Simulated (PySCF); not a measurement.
Run report: C$_{5}$H$_{3}$O$_{4}$ (charge −1), NMR shielding calculation

The run: NMR shielding calculation of C$_{5}$H$_{3}$O$_{4}$, charge −1, SMILES O=C(O)c1ccoc1[O-]. Method and program: GIAO PW91/def2-SVP NMR shielding, non-relativistic, gas phase (PySCF 2.14.0).

The geometry comes from this level: GFN2-xTB. It belongs to a series of runs on one base structure; here: PW91/def2-SVP; aux def2-universal-jkfit; conv 1e-06. Figures and captions count atoms from 1; the log counts them from 0 in places.

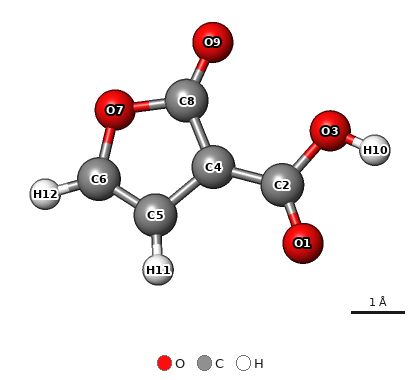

*The structure as given in the input (ball-and-stick view, seen at a tilt; atoms are numbered from 1 in the order of the input).*

Bond lengths as drawn: C–C 1.34 to 1.43 Å, C–H 1.07 Å, C–O 1.22 to 1.40 Å and H–O 0.97 Å.

## Results in brief

| quantity | value |
| --- | --- |
| outcome | converged |
| total energy | −492.783108 hartree |
| HOMO | 0.58 eV |
| LUMO | 4.10 eV |
| isotropic shielding, O | 25.3 to 151.2 ppm |
| isotropic shielding, C | 33.2 to 111.3 ppm |
| isotropic shielding, H | 25.8 to 28.8 ppm |
| hardware | 1 CPU thread, shared host |
| wall time | 56 s |
| peak memory | 0.74 GiB |

## Remarks

Settings noted for this run: PW91/def2-SVP; aux def2-universal-jkfit; conv 1e-06. The highest filled orbital lies above zero: either the extra electron isn't bound at this level, or the self-interaction error of the functional lifts the level.

## Input
```
{"job": {"kind": "nmr", "xc": "PW91", "basis": "def2-SVP", "pop": false, "scf": {"aux": "def2-universal-jkfit", "conv": 1e-06}}, "charge": -1, "multiplicity": 1}
O      2.066969     0.896915     1.053241
C      1.524531     0.240509     0.162825
O      2.326123    -0.345619    -0.788026
C      0.140995     0.017981     0.006888
C     -0.870141     0.532704     0.882517
C     -2.056332     0.111759     0.412851
O     -1.906733    -0.650466    -0.716861
C     -0.540310    -0.728665    -1.000431
O     -0.168927    -1.364108    -1.976919
H      3.238440    -0.113933    -0.562947
H     -0.688580     1.141412     1.747212
H     -3.064838     0.260825     0.753624
```

The first line tells a small driver script what to run in PySCF; the rest is the geometry in Å.

Command:
```bash
OMP_NUM_THREADS=1 python <driver script> task.json out
```

## What the program printed
```
final grid: 116992 points
cycle   1  E = -492.3847240559  dE =  1.770e+00  |g| = 1.427e+00  |ddm| = 4.445e+00
cycle   2  E = -490.2590872584  dE =  2.126e+00  |g| = 3.392e+00  |ddm| = 7.913e+00
cycle   3  E = -492.6159799314  dE = -2.357e+00  |g| = 8.590e-01  |ddm| = 6.985e+00
cycle   4  E = -492.7701071809  dE = -1.541e-01  |g| = 2.578e-01  |ddm| = 1.150e+00
cycle   5  E = -492.7759113814  dE = -5.804e-03  |g| = 1.733e-01  |ddm| = 3.503e-01
cycle   6  E = -492.7824402106  dE = -6.529e-03  |g| = 4.913e-02  |ddm| = 2.264e-01
cycle   7  E = -492.7830231390  dE = -5.829e-04  |g| = 1.841e-02  |ddm| = 7.323e-02
cycle   8  E = -492.7831006724  dE = -7.753e-05  |g| = 5.380e-03  |ddm| = 2.343e-02
cycle   9  E = -492.7831079085  dE = -7.236e-06  |g| = 1.385e-03  |ddm| = 8.354e-03
cycle  10  E = -492.7831080845  dE = -1.760e-07  |g| = 1.211e-03  |ddm| = 2.797e-03
cycle  11  E = -492.7831083472  dE = -2.627e-07  |g| = 5.228e-04  |ddm| = 1.661e-03
converged SCF energy = -492.7831083472

GIAO shielding tensors (ppm)
atom      isotropic    diamagn.    paramagn.     s11        s22        s33       span
  0 O       25.256     401.452    -376.196   -112.920    -60.618    249.306    362.226
  1 C       37.157     256.699    -219.543    -39.627     63.041     88.056    127.683
  2 O      151.155     382.294    -231.139     52.724    123.975    276.767    224.044
  3 C      111.340     258.470    -147.130     79.518    100.961    153.541     74.023
  4 C       84.177     248.026    -163.849      3.134     91.867    157.532    154.398
  5 C       78.436     253.283    -174.847     16.968     98.385    119.955    102.987
  6 O       66.032     402.251    -336.219    -82.215     92.543    187.768    269.982
  7 C       33.184     256.556    -223.373    -46.358     61.599     84.311    130.670
  8 O       42.611     399.541    -356.930   -142.449    -60.600    330.881    473.330
  9 H       28.793      30.583      -1.790     23.879     27.451     35.049     11.169
 10 H       25.775      34.651      -8.876     24.837     24.994     27.494      2.656
 11 H       26.121      32.171      -6.050     24.345     26.438     27.581      3.236
```

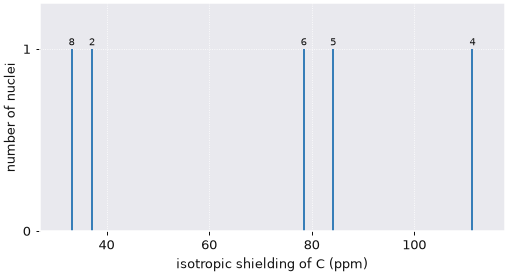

*Isotropic shieldings of the carbon nuclei in this fixed geometry, labelled by atom number; shielding grows to the right, so chemical shift grows to the left.*

The least shielded is C8 (33.2 ppm), the most shielded C4 (111.3 ppm).

Hardware: one thread of Intel Xeon at 2.5 GHz. The machine was shared with other jobs.
